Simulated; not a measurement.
# Sb on Au(110), hollow start, 2x2 cell: work function, bands and core levels

What would XPS and UPS show for Sb on Au(110), hollow start, 2x2 cell? Spin–orbit coupling is left out of the bands throughout.

Calculated with an electronic-structure code; DFT, PBE, plane-wave PAW, scalar-relativistic; PAW set soft_1.

## Step 1: Starting point

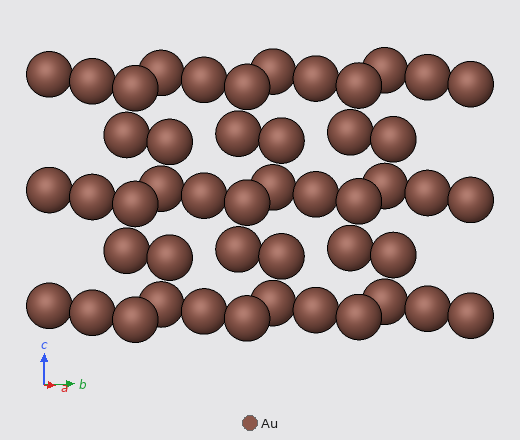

The cell as given, from the side, with the c axis up (gold brown). 2×3×1 cells are drawn. Some periodic images of atoms are drawn too.

The cell holds 5 atoms: 5 Au. Cell: a = 4.160 Å, b = 2.942 Å, c = 20.883 Å, α = 90.0°, β = 90.0°, γ = 90.0°. It derives from Au. Vacuum lies along c.

## Step 2: The clean face

The clean face is the reference for what the added atoms change.

input.yaml

```yaml
crystal:
  lattice:
    - [4.16, 0.0, 0.0]
    - [0.0, 2.9415642097, 0.0]
    - [0.0, 0.0, 20.8831284195]
  atoms:
    - { symbol: Au, position: [0.0, 0.0, 0.640858407] }
    - { symbol: Au, position: [0.5, 0.5, 0.570429204] }
    - { symbol: Au, position: [0.0, 0.0, 0.5] }
    - { symbol: Au, position: [0.5, 0.5, 0.429570796] }
    - { symbol: Au, position: [0.0, 0.0, 0.359141593] }
kpoints:
  mp_grid: { grid: [10, 14, 1] }
scf:
  occupations: { method: fermi_dirac, width: 0.05 }
  n_extra_bands: 12
hamiltonian:
  xc: pbe
  pseudopotentials: { kind: paw, paw: { folder: soft_1 } }
output:
  forces: true
  write_potential: true
  volumetric_format: []
  dos:
    projected: true
    de: 0.05
    e_range: [-30, 12]
    method: { smearing: { sigma: 0.1, scheme: gaussian } }
efield:
  axis: 3
  dipole_correction: true
relax:
  f_tol: 0.03
  max_steps: 50
  constraints: [{ sites: [2, 3, 4] }]
```

On the command line:

```console
dft run input.yaml --threads 8 --pin off --max-ram 40960MiB --backend cuda --events-out ev --progress --plain --runs-dir out
```

Numbers of over 12 decimals in the logs are rounded to 6 here.

The program printed:

```text
The last accepted step is kept in <dir> (removed where the run ends without a failure and the disk answers)
scf.n_extra_bands = 12 over 48 filled bands (N_el = 95.0): the run solves 60 bands
Engine: dft, aarch64-unknown-linux-gnu
Pseudopotentials: kind: paw
Pseudopotential: Au, paw, valence charge 19, recommended cutoff 420 eV (normal), soft_1/Au.paw
Functional definition: PBE
  parameter kappa = 0.804
  parameter beta = 0.066725
  exchange = pbe_x(kappa = kappa, mu = beta*pi^2/3)
  correlation = pbe_c(beta = beta)
[...]
Crystal: 5 atoms, lattice volume = 255.545 Å³
Basis set: ecut = 420 eV, 4953 PW (Γ), exchange–correlation on 60×40×288 points (8 copies of the dense FFT grid, shifted against one another)
Bands: 60, of which v1, the nominal top of the filled ones, is band 48 counted from 1 (47 counted from 0)
Symmetry: 4 space group operations
k-points: 48 of 140
Non-local potential: Au, projectors of the file, l = 0: 3, l = 1: 2, l = 2: 2, l = 3: 1
PAW form: soft (Blöchl's): semilocal exchange-correlation on the pseudo side does not see the compensation charge
PAW one-centre angular grid: Au, 590 points (default); XC on 64 Gauss nodes
Initial density: superposition of atomic densities (neutral atoms: chi_scale 0, normalization atom)
Initial wavefunctions: pseudopotential atomic-orbital guess
[...]
Functional: x = pbe(κ = 0.804, μ = 0.219515), c = pbe(β = 0.066725)
SCF iter   1: F=—  HF=-65755.678516 eV  |F-HF|=—  |Δ(HF+E_count)|=         —  Δρ=3.58e-2  dr2=4.11e0  ethr=3.10e-3  p=0.000 e·Å  D=5.12e-14 V/Å  ΔV_dip=-0.00 eV  dr2_dipole=4.06e-9  V_vac-E_F(+/−)=4.36/4.36 eV  ⟨swp⟩=8.7  Hψ=12833  notcnv=0  defer=19
efield: sawtooth ramp at fractional position 0.9500 (placed from the atoms, in the widest stretch of the axis that holds none; the zero of the levels goes with the place), width 0.1000; the density the first Hamiltonian is built on has a dipole p = 0.000 e·Å; the dipole correction subtracts the counter field D = 5.12e-14 V/Å, which shifts the + side's vacuum level by -0.00 eV against the − side's; the planar-averaged density in the ramp window peaks in size at 4.8e-6 e/Å³
preconditioner: auto → LDOS  [metal: Δε(μ)=0.100 eV  Ē_g=8.682 eV  σ=0.050 eV  W_gap=0.44  n_scr=46 (ndim 8)  ℏωp=17.2 eV  f_vac=0.585  D(μ)=1.58/eV (n_scr^D=6)  β→1.0]
SCF iter   2: F=—  HF=-65755.862311 eV  |F-HF|=—  |Δ(HF+E_count)|=   1.84e-1  Δρ=3.86e-2  dr2=3.93e0  ethr=3.10e-3  p=-0.000 e·Å  D=-1.31e-5 V/Å  ΔV_dip=0.00 eV  dr2_dipole=1.95e-8  V_vac-E_F(+/−)=5.15/5.15 eV  ⟨swp⟩=3.1  Hψ=7331  notcnv=0  defer=48
[...]
SCF iter   7: F=-65754.583657 eV  HF=-65754.583656 eV  |F-HF|=5.48e-7  |Δ(HF+E_count)|=   1.83e-5  Δρ=2.32e-5  dr2=1.14e-6  ethr=2.37e-8  p=-0.000 e·Å  D=-6.62e-8 V/Å  ΔV_dip=0.00 eV  dr2_dipole=1.89e-13  V_vac-E_F(+/−)=5.01/5.01 eV  ⟨swp⟩=17.9  Hψ=27612  notcnv=0
SCF 1 converged in 7 iterations: F = -65754.583657 eV  dr2 = 1.14e-6
  greatest PAW one-centre occupation: 1.000 electrons in one spin orbital (limit 2), on the Au atom at site 1 (counted from 0), in its partial waves of l = 0
relax step   1: F+E_penalty+E_count = -65754.58365667 eV  Δ(F+E_penalty+E_count) = +0.000e0 eV  max|allowed force component| = 4.733e-1 eV/Å  Δτ_max = 0.0000 Å  (7 SCF iters, dr2 threshold 2.25e-5 eV, accepted)
[...]
iter 1 solved again at ethr=4.44e-5 eV; its pass at ethr=3.10e-3 eV (dr2=4.22e-2 eV) is discarded
SCF iter   1: F=—  HF=-65754.627781 eV  |F-HF|=—  |Δ(HF+E_count)|=         —  Δρ=3.25e-3  dr2=3.93e-2  ethr=4.44e-5  p=0.000 e·Å  D=1.03e-6 V/Å  ΔV_dip=-0.00 eV  dr2_dipole=4.57e-3  V_vac-E_F(+/−)=4.99/4.99 eV  ⟨swp⟩=2.0  Hψ=11659  notcnv=0  defer=232
efield: sawtooth ramp at fractional position 0.9500 (handed on by an earlier solve), width 0.1000; the density the first Hamiltonian is built on has a dipole p = 0.000 e·Å; the dipole correction subtracts the counter field D = 1.03e-6 V/Å, which shifts the + side's vacuum level by -0.00 eV against the − side's; the planar-averaged density in the ramp window peaks in size at 3.3e-6 e/Å³
preconditioner: auto → LDOS  [metal: Δε(μ)=0.024 eV  Ē_g=9.204 eV  σ=0.050 eV  W_gap=0.12  n_scr=46 (ndim 8)  ℏωp=17.2 eV  f_vac=0.585  D(μ)=1.61/eV (n_scr^D=6)  β→1.0]
[...]
SCF 2 converged in 5 iterations: F = -65754.623803 eV  dr2 = 2.45e-6
[...]
relax step   2: F+E_penalty+E_count = -65754.62380303 eV  Δ(F+E_penalty+E_count) = -4.015e-2 eV  max|allowed force component| = 1.107e-1 eV/Å  Δτ_max = 0.1101 Å  (5 SCF iters, dr2 threshold 1.40e-5 eV, accepted)
[...]
SCF 3 converged in 6 iterations: F = -65754.624977 eV  dr2 = 3.35e-8
relax step   3: F+E_penalty+E_count = -65754.62497690 eV  Δ(F+E_penalty+E_count) = -1.174e-3 eV  max|allowed force component| = 3.386e-2 eV/Å  Δτ_max = 0.0341 Å  (6 SCF iters, accepted)
[...]
SCF 4 converged in 5 iterations: F = -65754.625192 eV  dr2 = 2.90e-8
relax step   4: F+E_penalty+E_count = -65754.62519165 eV  Δ(F+E_penalty+E_count) = -2.147e-4 eV  max|allowed force component| = 2.934e-3 eV/Å  Δτ_max = 0.0104 Å  (5 SCF iters, accepted)
[...]
SCF converged after 5 iterations
Free energy (F): -65754.625192 eV
Harris-Foulkes:  -65754.625192 eV  (|F-HF|=5.98e-9)
Internal energy: -65754.611811 eV  (E = F + TS)
E sigma→0 (E₀):  -65754.618501 eV
Entropy (-TS):   -0.013381 eV (-2.676 meV/atom)
Fermi energy:    3.447510 eV
Dipole field:    D = 0.001093 V/Å  (p = 0.001543 e·Å, saw-weighted, corrected)
Work function:   Φ+ = 4.9766 eV   Φ− = 4.9994 eV
Levels:          The Fermi level and band energies are counted from a zero that moves with the ramp; work functions are not
--- Per-component energies (eV) ---
  E_band       = -2612.651361
  E_kinetic    = 2885.656497
  E_local      = -107930.796456  (includes V_loc(G=0)·N_el)
  E_nonlocal   = 491.576905
  E_hartree    = 52612.779926
  E_xc         = -1071.490379
  E_vxc        = -1300.176180  (∫ρ·V_xc dr)
  E_paw        = -48659.869490  (= ΣΔE_a)
  E_vpaw       = -1984.467879  (= ΣTr[D̂ρ^β])
  E_aug_tail   = 0.008198  (compensation charges beyond the density's cutoff)
  E_efield     = 0.000001  (sawtooth field / dipole correction)
  E_vefield    = -0.000539  (∫n·V_field dr)
  E_ewald      = 35917.522985
  E_smearing   = -0.013381  (= −TS)
  E_closure    = -0.000000  (closes the sum)
  Σ components = -65754.625192   (vs F -65754.625192, Δ=0.00e0)
--- Forces (eV/Å), atoms counted from 1 ---
  atom   1  Au     0.00000000     0.00000000    -0.00087449
  atom   2  Au     0.00000000     0.00000000     0.00293394
  atom   3  Au     0.00000000     0.00000000    -0.08888626
  atom   4  Au     0.00000000     0.00000000    -0.34396417
  atom   5  Au     0.00000000     0.00000000     0.43081514
  max |Σ_I F_I| component: 2.42e-5 eV/Å
--- Band table (eV; the first three rows and the last of 48) ---
  k-point 0: bands = [... 44 lower, 1.4925, 1.6441, 1.9057, 2.1914, 4.0688, 6.0144, 6.7851, 8.2466, ... 8 higher]
  k-point 1: bands = [... 44 lower, 1.4408, 1.7169, 1.8054, 2.2424, 4.1859, 6.3114, 6.8847, 8.3375, ... 8 higher]
  k-point 2: bands = [... 44 lower, 1.3585, 1.5487, 1.8659, 2.3911, 4.5147, 7.0819, 7.1571, 8.5546, ... 8 higher]
  k-point 47: bands = [... 44 lower, 1.8639, 4.0225, 4.2314, 6.3597, 6.4232, 6.4845, 6.5900, 6.7788, ... 8 higher]
--- Relaxed structure (4 steps of the walk, 4 accepted, 0 SCFs on fresh bases) ---
  F+E_penalty+E_count = -65754.62519165 eV   max|allowed force component| = 2.934e-3 eV/Å
  atoms:
    - { symbol: Au, position: [0.0, 0.0, 0.637089] }
    - { symbol: Au, position: [0.5, 0.5, 0.575445] }
    - { symbol: Au, position: [0.0, 0.0, 0.500000] }
    - { symbol: Au, position: [0.5, 0.5, 0.429571] }
    - { symbol: Au, position: [0.0, 0.0, 0.359142] }
```

It took 4.5 s on 1 × NVIDIA GB200 with 8 threads of Arm Neoverse V2, shared host; peak memory 1.5 GiB.

Step by step:

```tsv
step	energy less that of the first step (eV)	largest force component (eV/Å)
1	0.0000	0.4733
2	-0.0401	0.1107
3	-0.0413	0.0339
4	-0.0415	0.0029
```

Forces are held to the 4 operations that the run works with; a distortion that breaks them can't arise in this run.

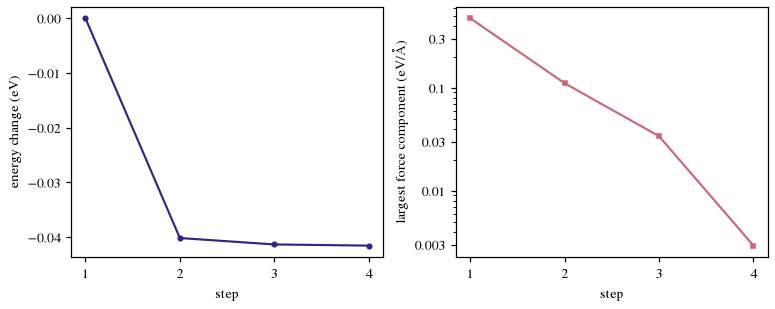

Energy and largest force along the relaxation.

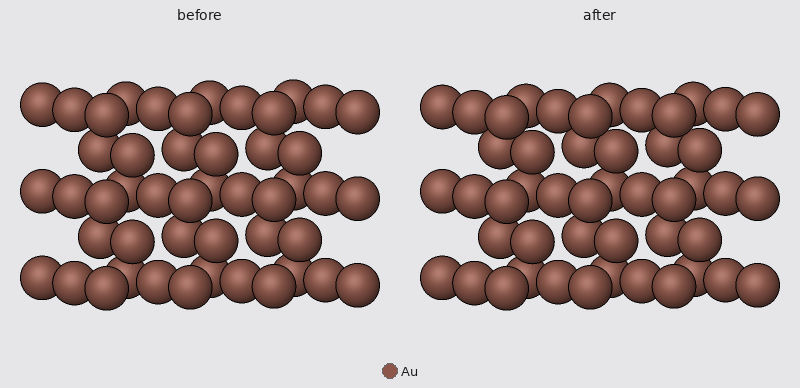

Before and after, at one scale.

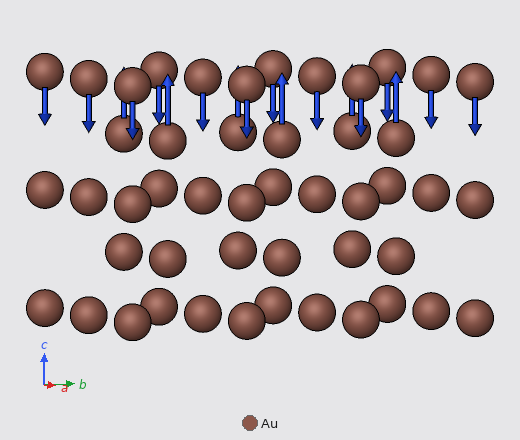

Displacements in the relaxation, exaggerated; the longest in the cell stands for 0.10 Å. 2×3×1 cells are drawn. Some periodic images of atoms are drawn too.

The atoms that moved most (Å):

```tsv
atom	dx	dy	dz	length
Au2	0.000	0.000	0.105	0.105
Au1	0.000	0.000	-0.079	0.079
```

The relaxed structure:

```xyz
5
Lattice="4.1600 0.0000 0.0000 0.0000 2.9416 0.0000 0.0000 0.0000 20.8831" Properties=species:S:1:pos:R:3
Au    0.0000    0.0000   13.3044
Au    2.0800    1.4708   12.0171
Au    0.0000    0.0000   10.4416
Au    2.0800    1.4708    8.9708
Au    0.0000    0.0000    7.5000
```

This step gave:

```
free energy                                    : -65754.6252 eV
energy at zero smearing                        : -65754.6185 eV
smearing term TS                               : 0.01338 eV
Fermi energy                                   : 3.448 eV
symmetry operations                            : 4
zero of energy                                 : Fermi level
share of occupied states in no projected shell : 0.011 of the occupied states in the window
DOS at the Fermi level                         : 1.649 states/eV/cell
work function, upper face                      : 4.976 eV
work function, lower face                      : 5.000 eV
```

The planar mean, electrostatic potential oscillates, so the rows of the table below give means over windows of 2 Å about each position, cut where the curve ends. Its maxima inside the range that stand out by 2 % of the span (Å: eV): 8.3: -6.19, 9.7: -6.49, 11.2: -5.07. Its minima: 7.5: -7.96, 9.0: -8.59, 10.4: -8.57, 12.6: -8.99.

From the Fermi level. The planar mean, electrostatic potential by z; means over each step:

```tsv
z (Å)	planar mean, electrostatic potential (eV)
0	4.99
2	5.00
4	4.99
6	3.16
8	-7.07
10	-7.54
12	-7.73
14	-1.81
16	4.91
18	4.98
20	4.98
```

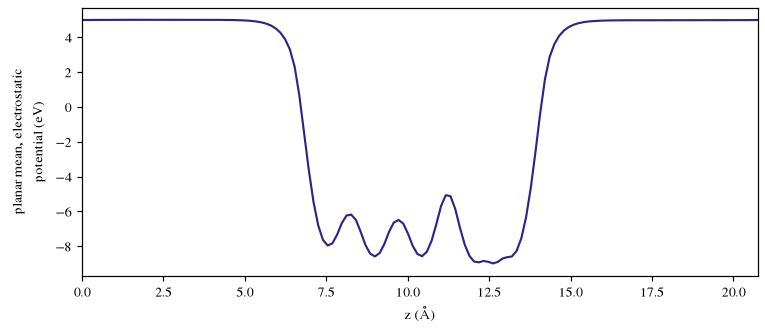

Planar mean, electrostatic potential against z.

Recipe: projected DOS times atomic cross section and asymmetry factor (unpolarised light, 45° from the beam), occupied states only, Fermi edge at 77 K, a Lorentzian width of 0.05 eV growing by 0.05 eV per eV of binding energy, and a resolution of 0.6 eV. Each atom is damped by exp[−depth/(λ cos θ)], θ = 0° from the normal, λ from the universal curve. Curves are cut 10 eV under the photon energy, above any shell that the free atom's threshold puts out of reach, or at the lower edge of the window: 10.2 eV at 21.2 eV, 10.2 eV at 60 eV, 10.2 eV at 150 eV, 10.2 eV at 1486.7 eV and 10.2 eV at 8047.8 eV. Matrix elements of the solid and inelastic losses aren't modelled, nor non-dipole terms, which matter above 3 keV.

Share of each shell in the spectrum's area (%), by photon energy:

```tsv
shell	21.2 eV	60 eV	150 eV	1486.7 eV	8047.8 eV
Au 6s	0.3	0.1	2.5	1.1	3.6
Au 5d	99.7	99.9	97.4	98.8	96.3
```

At the Fermi level the DOS is 1.65 states/eV a cell.

[end of part 1 of 3]

[Logs are printed without paths, hosts, clocks, repeated set-up lines and the standing remarks that a program may print on its own settings, such as how far it seeks lower states.]

[Hosts, paths, dates, database ids (printed as entryN), source tags and the programs' standing remarks are cut or masked in the printed files.]

[Maps of the electrostatic potential energy from the program leave out the sawtooth potential of an applied field or a dipole correction, so their vacuum need not be flat; work functions include it.]
